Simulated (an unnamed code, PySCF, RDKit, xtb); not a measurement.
# C3H7LiO: a search for the lowest isomer, part 2 of 3

Given the formula C3H7LiO and nothing else, which arrangement of the atoms is the most stable in the gas at 298.15 K, and what are its properties?

xtb, the unnamed code and PySCF; isolated molecules. The steps go on from the part before.

### 6 Ranking at B3LYP-D3(BJ)/6-311G**

```csv
label,spin,r2SCAN-D4/def2-SVP (kcal/mol),"B3LYP-D3(BJ)/6-311G**, relaxed (kcal/mol)",time
c887a,singlet,0.0,0.0,12 s
c320b,singlet,3.7,3.6,17 s
c320a,singlet,4.0,3.9,11 s
```

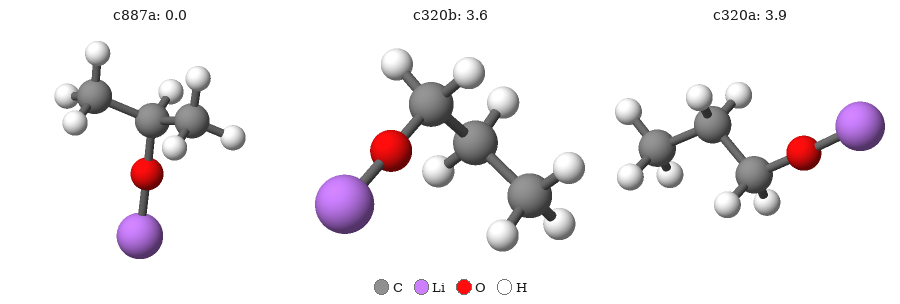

The relaxed structures, with energies at B3LYP-D3(BJ)/6-311G** in kcal/mol.

### 7 Harmonic analysis of the finalists

The lowest few in one piece go on as finalists. Harmonic vibrations at B3LYP-D3(BJ)/6-311G** test each finalist and give the zero-point energy and the thermal terms. The first, c887a:

The input, input.yaml:

```yaml
basis:
  gaussian:
    orbitals: 6-311G_st__st_.json
crystal:
  periodic: [false, false, false]
  atoms:
    - {symbol: C, position_ang: [0.368799, 0.471935, 0.762017]}
    - {symbol: C, position_ang: [0.142227, 1.451986, -0.398595]}
    - {symbol: C, position_ang: [1.761232, 0.671985, 1.378429]}
    - {symbol: Li, position_ang: [0.053081, -2.322232, -0.176731]}
    - {symbol: O, position_ang: [0.199240, -0.832574, 0.343922]}
    - {symbol: H, position_ang: [-0.372941, 0.719313, 1.546379]}
    - {symbol: H, position_ang: [-0.855242, 1.303412, -0.820951]}
    - {symbol: H, position_ang: [0.233149, 2.496027, -0.079641]}
    - {symbol: H, position_ang: [0.877128, 1.263777, -1.188731]}
    - {symbol: H, position_ang: [1.902952, 1.691452, 1.753419]}
    - {symbol: H, position_ang: [1.904229, -0.026146, 2.207626]}
    - {symbol: H, position_ang: [2.530341, 0.467515, 0.625780]}
scf:
  lower_state_search: off
hamiltonian:
  xc: {name: B3LYP}
  dispersion: d3bj
phonons: {}
```

The basis set 6-311G** is read from a file made from the Basis Set Exchange's data (not shown).

On the command line:

```console
dft run input.yaml --threads 2 --pin off --max-ram 4350MiB --events-out events.jsonl --progress --plain --runs-dir runs
```

Log, shortened:

```text
Warning: RAYON_NUM_THREADS=2 ignored (pool sized by the plan → 2); use --threads N
Functional definition: B3LYP
  name "B3LYP"
[...]
1063 factors; their error is unknown
[...]
mean field -5479.81768294 eV, -201.3795854943 hartree, gradient 5.4e-6 eV, S^2 0.000000; 0 other end points of the search recorded, 0 dependent functions left out
[...]
reference -5479.81799606 eV, -201.3795970010 hartree; 18, 18 occupied and 114, 114 virtual orbitals, 1063 factors
[...]
Atom 11 at     2.530341     0.467515     0.625780 Å, force    -0.000153     0.000440    -0.000060 eV/Å
Dipole moment:    -0.143243    -1.005789    -0.310941 e Å
Vibrations: 125.80 140.88 240.81 277.26 357.89 447.83 493.33 754.98 872.55 905.00 927.04 1077.85 1134.47 1175.55 1258.71 1358.07 1372.40 1379.17 1395.65 1476.35 1484.98 1487.24 1505.32 2872.41 3003.20 3009.93 3065.22 3074.82 3081.33 3084.56 cm⁻¹, zero-point energy 2.655780 eV
Checks for a lower state left out: stability, starts, cluster_reference, orbital_swaps, neighbouring_geometries, increment
```

Wall time 99 s (2 threads of Intel Xeon Platinum 8488C (Sapphire Rapids), shared host).

### 8 Zero-point energy and free-energy terms

At 298.15 K and 1 atm, ideal gas, rigid rotor and harmonic oscillator:

```csv
label,SMILES,spin,point group,lowest mode (cm⁻¹),zero-point (kcal/mol),G − E (kcal/mol)
c887a,[Li][O]C(C)C,singlet,Cs,126,61.2,43.0
c320b,[Li][O]CCC,singlet,C1,106,61.6,42.8
c320a,[Li][O]CCC,singlet,Cs,99,61.6,43.1
```

Chiral structures get −RT ln 2 for their mirror image.

### 9 Last filter: a higher level

Each finalist gets a single point at CCSD(T)/def2-SVP + MP2/def2-TZVPP - MP2/def2-SVP.

c887a, CCSD(T)/def2-SVP:

input.yaml, as its differences from that of step 7:

```diff
@@ -1,4 +1 @@
-basis:
-  gaussian:
-    orbitals: 6-311G_st__st_.json
 crystal:
@@ -18,7 +15,7 @@
     - {symbol: H, position_ang: [2.530341, 0.467515, 0.625780]}
-scf:
-  lower_state_search: off
-hamiltonian:
-  xc: {name: B3LYP}
-  dispersion: d3bj
-phonons: {}
+basis:
+  gaussian:
+    orbitals: def2-SVP
+correlation:
+  method: ccsd_t
+  frozen_orbitals: {Li: 0, C: 1, O: 1, H: 0}
```

On the command line:

```console
dft run input.yaml --threads 2 --pin off --max-ram 4350MiB --events-out events.jsonl --progress --plain --runs-dir runs
```

Log, shortened:

```text
Warning: RAYON_NUM_THREADS=2 ignored (pool sized by the plan → 2); use --threads N
Functional definition: HF
  name "HF"
[...]
1062 factors; integrals over basis functions are off by at most 1.2e-3 eV
[...]
mean field -5438.75933924 eV, -199.8707191935 hartree, gradient 1.6e-6 eV, S^2 0.000000; 0 other end points of the search recorded, 0 dependent functions left out
4 core orbitals not correlated: weight in the atoms' cores, before any rotation towards them, 1.000 or more for the frozen orbitals, at most 0.000 for the correlated occupied ones
reference -5438.75933924 eV, -199.8707191935 hartree; 14, 14 occupied and 82, 82 virtual orbitals, 1062 factors
second order -17.26528791 eV of doubles, -0.00000000 eV of singles
cycle   1  -17.90355266 eV  change   -6.4e-1 eV  update   1.0e-1
[...]
cycle   9  -18.47070862 eV  change   -2.0e-6 eV  update   3.2e-5
perturbative correction -0.51252243 eV, -0.0188348519 hartree
Total energy: -5457.74257029 eV, -200.5683400674 hartree
```

Run time: 5.4 s. Hardware: 2 threads of Intel Xeon Platinum 8488C (Sapphire Rapids), shared host.

### 10 c887a at MP2/def2-TZVPP

The input, input.yaml:

```yaml
crystal:
  periodic: [false, false, false]
  atoms:
    - symbol: C
      position_ang: [0.368799, 0.471935, 0.762017]
    - symbol: C
      position_ang: [0.142227, 1.451986, -0.398595]
    - symbol: C
      position_ang: [1.761232, 0.671985, 1.378429]
    - symbol: Li
      position_ang: [0.053081, -2.322232, -0.176731]
    - symbol: O
      position_ang: [0.199240, -0.832574, 0.343922]
    - symbol: H
      position_ang: [-0.372941, 0.719313, 1.546379]
    - symbol: H
      position_ang: [-0.855242, 1.303412, -0.820951]
    - symbol: H
      position_ang: [0.233149, 2.496027, -0.079641]
    - symbol: H
      position_ang: [0.877128, 1.263777, -1.188731]
    - symbol: H
      position_ang: [1.902952, 1.691452, 1.753419]
    - symbol: H
      position_ang: [1.904229, -0.026146, 2.207626]
    - symbol: H
      position_ang: [2.530341, 0.467515, 0.625780]
basis:
  gaussian: {orbitals: def2-TZVPP}
correlation: {method: mp2, frozen_orbitals: {Li: 0, C: 1, O: 1, H: 0}}
```

On the command line:

```console
dft run input.yaml --threads 2 --pin off --max-ram 4350MiB --events-out events.jsonl --progress --plain --runs-dir runs
```

Log, shortened:

```text
Warning: RAYON_NUM_THREADS=2 ignored (pool sized by the plan → 2); use --threads N
[... 2 set-up lines as earlier in the session ...]
[...]
1454 factors; integrals over basis functions are off by at most 9.3e-4 eV
[...]
mean field -5444.83674563 eV, -200.0940597589 hartree, gradient 2.2e-6 eV, S^2 0.000000; 0 other end points of the search recorded, 0 dependent functions left out
4 core orbitals not correlated: weight in the atoms' cores, before any rotation towards them, 1.000 or more for the frozen orbitals, at most 0.000 for the correlated occupied ones
reference -5444.83674563 eV, -200.0940597589 hartree; 14, 14 occupied and 223, 223 virtual orbitals, 1454 factors
second order -22.21490900 eV of doubles, -0.00000000 eV of singles
Total energy: -5467.05165463 eV, -200.9104426069 hartree
```

Run time: 3.9 s. Hardware: 2 threads of Intel Xeon Platinum 8488C (Sapphire Rapids), shared host; peak memory 0.6 GiB.

### 11 c320b at CCSD(T)/def2-SVP

The input, input.yaml:

```yaml
crystal:
  periodic: [false, false, false]
  atoms:
    - {symbol: C, position_ang: [-0.359732, 0.215618, 0.372282]}
    - {symbol: C, position_ang: [0.750576, 1.153309, -0.127720]}
    - {symbol: C, position_ang: [1.821013, 1.427388, 0.928251]}
    - {symbol: Li, position_ang: [0.653467, -2.461306, 1.128686]}
    - {symbol: O, position_ang: [0.111136, -1.028133, 0.730397]}
    - {symbol: H, position_ang: [-0.860811, 0.715226, 1.225349]}
    - {symbol: H, position_ang: [-1.122960, 0.143267, -0.424900]}
    - {symbol: H, position_ang: [0.297757, 2.098240, -0.455229]}
    - {symbol: H, position_ang: [1.212133, 0.696478, -1.011758]}
    - {symbol: H, position_ang: [1.387381, 1.924301, 1.802823]}
    - {symbol: H, position_ang: [2.265793, 0.489151, 1.268303]}
    - {symbol: H, position_ang: [2.621407, 2.065439, 0.542309]}
basis:
  gaussian: {orbitals: def2-SVP}
correlation: {method: ccsd_t, frozen_orbitals: {Li: 0, C: 1, O: 1, H: 0}}
```

On the command line:

```console
dft run input.yaml --threads 2 --pin off --max-ram 4350MiB --events-out events.jsonl --progress --plain --runs-dir runs
```

Log, shortened:

```text
Warning: RAYON_NUM_THREADS=2 ignored (pool sized by the plan → 2); use --threads N
[... 2 set-up lines as earlier in the session ...]
[...]
1060 factors; integrals over basis functions are off by at most 1.4e-3 eV
[...]
mean field -5438.63189799 eV, -199.8660358141 hartree, gradient 1.6e-6 eV, S^2 0.000000; 0 other end points of the search recorded, 0 dependent functions left out
4 core orbitals not correlated: weight in the atoms' cores, before any rotation towards them, 1.000 or more for the frozen orbitals, at most 0.000 for the correlated occupied ones
reference -5438.63189799 eV, -199.8660358141 hartree; 14, 14 occupied and 82, 82 virtual orbitals, 1060 factors
second order -17.22342409 eV of doubles, -0.00000000 eV of singles
cycle   1  -17.88164314 eV  change   -6.6e-1 eV  update   1.0e-1
[...]
cycle   9  -18.44423091 eV  change   -2.6e-6 eV  update   3.3e-5
perturbative correction -0.50447574 eV, -0.0185391414 hartree
Total energy: -5457.58060464 eV, -200.5623879395 hartree
```

It took 5.4 s on 2 threads of Intel Xeon Platinum 8488C (Sapphire Rapids), shared host.

### 12 Putting it together

Energies in kcal/mol from c887a; G adds the thermal terms to the CCSD(T)/def2-SVP + MP2/def2-TZVPP - MP2/def2-SVP energy. The columns left of the relaxed level are at the tight-binding geometries.

```csv
label,SMILES,spin,GFN2-xTB,HF/STO-3G,r2SCAN-D4/def2-SVP,B3LYP-D3(BJ)/6-311G**,HF/def2-SVP,MP2/def2-SVP,CCSD(T)/def2-SVP + MP2/def2-TZVPP - MP2/def2-SVP,G,share at equilibrium,T1
c887a,[Li][O]C(C)C,singlet,0.0,0.0,0.0,0.0,0.0,0.0,0.0,0.0,99.7 %,0.013
c320b,[Li][O]CCC,singlet,4.3,3.5,3.7,3.6,2.9,3.9,4.0,3.7,0.2 %,0.013
c320a,[Li][O]CCC,singlet,3.9,2.6,4.0,3.9,3.0,4.3,4.1,4.2,0.1 %,0.013
```

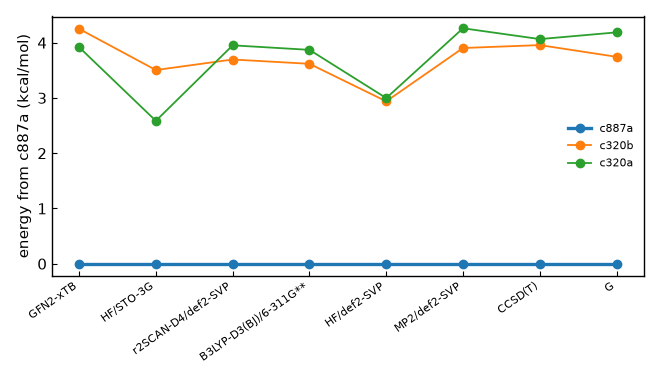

The finalists at each level, measured from c887a.

Lowest found: c887a, `[Li][O]C(C)C`, a singlet of point group Cs. Bond lengths: C1–C2 1.536 Å, C1–C3 1.536 Å, C1–O5 1.380 Å, Li4–O5 1.585 Å, C1–H6 1.108 Å, C2–H7 1.093 Å, C2–H8 1.095 Å, C2–H9 1.095 Å, C3–H10 1.095 Å, C3–H11 1.093 Å, C3–H12 1.095 Å. Some angles: C2–C1–C3 110.7°, C2–C1–O5 110.9°, C3–C1–O5 110.9°, C1–O5–Li4 177.7°, C1–C2–H7 109.9°, C1–C2–H8 112.1°, C1–C2–H9 109.7°, C2–C1–H6 107.1°, C3–C1–H6 107.1°, O5–C1–H6 110.1°.

```xyz
12

C     0.3688    0.4719    0.7620
C     0.1422    1.4520   -0.3986
C     1.7612    0.6720    1.3784
Li    0.0531   -2.3222   -0.1767
O     0.1992   -0.8326    0.3439
H    -0.3729    0.7193    1.5464
H    -0.8552    1.3034   -0.8210
H     0.2331    2.4960   -0.0796
H     0.8771    1.2638   -1.1887
H     1.9030    1.6915    1.7534
H     1.9042   -0.0261    2.2076
H     2.5303    0.4675    0.6258
```

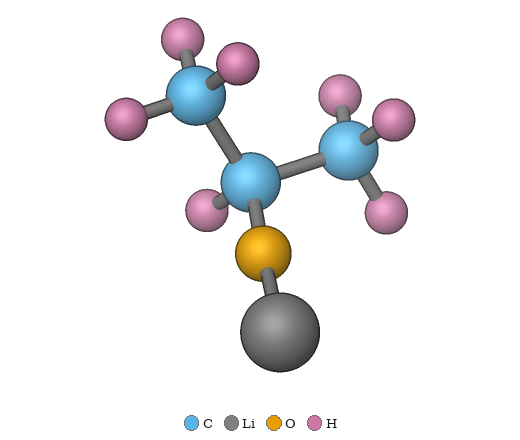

The lowest structure found, seen from a chosen angle (carbon blue, lithium grey, oxygen amber, hydrogen pink).

### 13 Density, orbitals and dipole (PBE0/def2-TZVPD)

The input, input.yaml:

```yaml
basis:
  gaussian: {orbitals: def2-TZVPD}
crystal:
  periodic: [false, false, false]
  atoms:
    - {symbol: C, position_ang: [0.368799, 0.471935, 0.762017]}
    - {symbol: C, position_ang: [0.142227, 1.451986, -0.398595]}
    - {symbol: C, position_ang: [1.761232, 0.671985, 1.378429]}
    - {symbol: Li, position_ang: [0.053081, -2.322232, -0.176731]}
    - {symbol: O, position_ang: [0.199240, -0.832574, 0.343922]}
    - {symbol: H, position_ang: [-0.372941, 0.719313, 1.546379]}
    - {symbol: H, position_ang: [-0.855242, 1.303412, -0.820951]}
    - {symbol: H, position_ang: [0.233149, 2.496027, -0.079641]}
    - {symbol: H, position_ang: [0.877128, 1.263777, -1.188731]}
    - {symbol: H, position_ang: [1.902952, 1.691452, 1.753419]}
    - {symbol: H, position_ang: [1.904229, -0.026146, 2.207626]}
    - {symbol: H, position_ang: [2.530341, 0.467515, 0.625780]}
hamiltonian: {xc: pbe0}
output: {forces: true, orbitals: {seedname: orbitals}}
```

On the command line:

```console
dft run input.yaml --threads 2 --pin off --max-ram 4350MiB --events-out events.jsonl --progress --plain --runs-dir runs
```

Log, shortened:

```text
Warning: RAYON_NUM_THREADS=2 ignored (pool sized by the plan → 2); use --threads N
Functional definition: PBE0
  name "PBE0"
[...]
1228 factors; their error is unknown
[...]
mean field -5473.22671881 eV, -201.1373720301 hartree, gradient 1.1e-5 eV, S^2 0.000000; 0 other end points of the search recorded, 0 dependent functions left out
[...]
reference -5473.22675902 eV, -201.1373735077 hartree; 18, 18 occupied and 213, 213 virtual orbitals, 1228 factors
[...]
Atom 7 at     0.233149     2.496027    -0.079641 Å, force     0.000744    -0.031900    -0.000002 eV/Å
Atom 8 at     0.877128     1.263777    -1.188731 Å, force    -0.006247     0.009713     0.017762 eV/Å
Atom 9 at     1.902952     1.691452     1.753419 Å, force    -0.012447    -0.025426    -0.014530 eV/Å
Atom 10 at     1.904229    -0.026146     2.207626 Å, force    -0.007403     0.016258    -0.007350 eV/Å
Atom 11 at     2.530341     0.467515     0.625780 Å, force    -0.013254     0.013025     0.010074 eV/Å
Dipole moment:    -0.149320    -1.068599    -0.332971 e Å
```

Wall time 4.8 s (2 threads of Intel Xeon Platinum 8488C (Sapphire Rapids), shared host); peak memory 0.59 GiB.

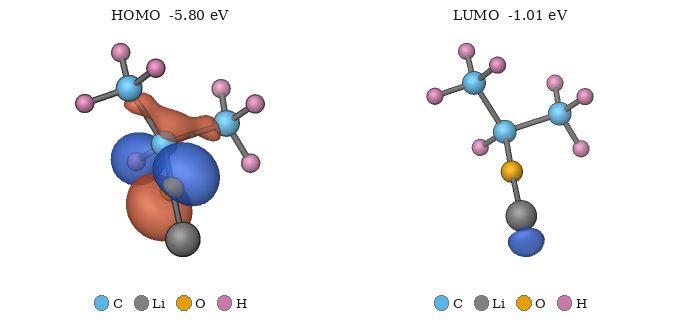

Frontier orbitals of this run, surfaces at ±0.2 Å^-3/2.

### 14 Frequencies after a tight-binding relaxation (GFN2-xTB)

The input, start.xyz:

```xyz
12
c887a
C      0.368799     0.471935     0.762017
C      0.142227     1.451986    -0.398595
C      1.761232     0.671985     1.378429
Li     0.053081    -2.322232    -0.176731
O      0.199240    -0.832574     0.343922
H     -0.372941     0.719313     1.546379
H     -0.855242     1.303412    -0.820951
H      0.233149     2.496027    -0.079641
H      0.877128     1.263777    -1.188731
H      1.902952     1.691452     1.753419
H      1.904229    -0.026146     2.207626
H      2.530341     0.467515     0.625780
```

On the command line:

```console
xtb start.xyz --gfn 2 --ohess tight
```

Log, shortened:

```text
[...]
         ::                     SUMMARY                     ::
         :::::::::::::::::::::::::::::::::::::::::::::::::::::
         :: total energy             -14.359796547808 Eh    ::
         :: gradient norm              0.000093178868 Eh/a0 ::
         :: HOMO-LUMO gap              3.395763604627 eV    ::
         ::.................................................::
         :: SCC energy               -14.529849615608 Eh    ::
         :: -> isotropic ES            0.081426699042 Eh    ::
         :: -> anisotropic ES          0.009573906911 Eh    ::
         :: -> anisotropic XC          0.001368214918 Eh    ::
         :: -> dispersion             -0.005752201437 Eh    ::
         :: repulsion energy           0.170053067800 Eh    ::
         :: add. restraining           0.000000000000 Eh    ::
         :: total charge               0.000000000000 e     ::
         :::::::::::::::::::::::::::::::::::::::::::::::::::::
[...]
          | TOTAL ENERGY              -14.359796547808 Eh   |
          | TOTAL ENTHALPY            -14.256116675032 Eh   |
          | TOTAL FREE ENERGY         -14.292886930477 Eh   |
          | GRADIENT NORM               0.000093180312 Eh/α |
[...]
```

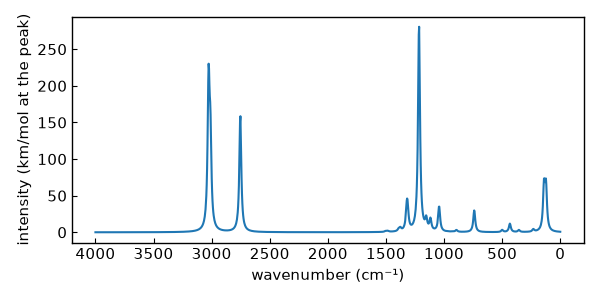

Harmonic infrared spectrum, unscaled, lines broadened by 10 cm⁻¹.

(Continued in part 3 of 3.)
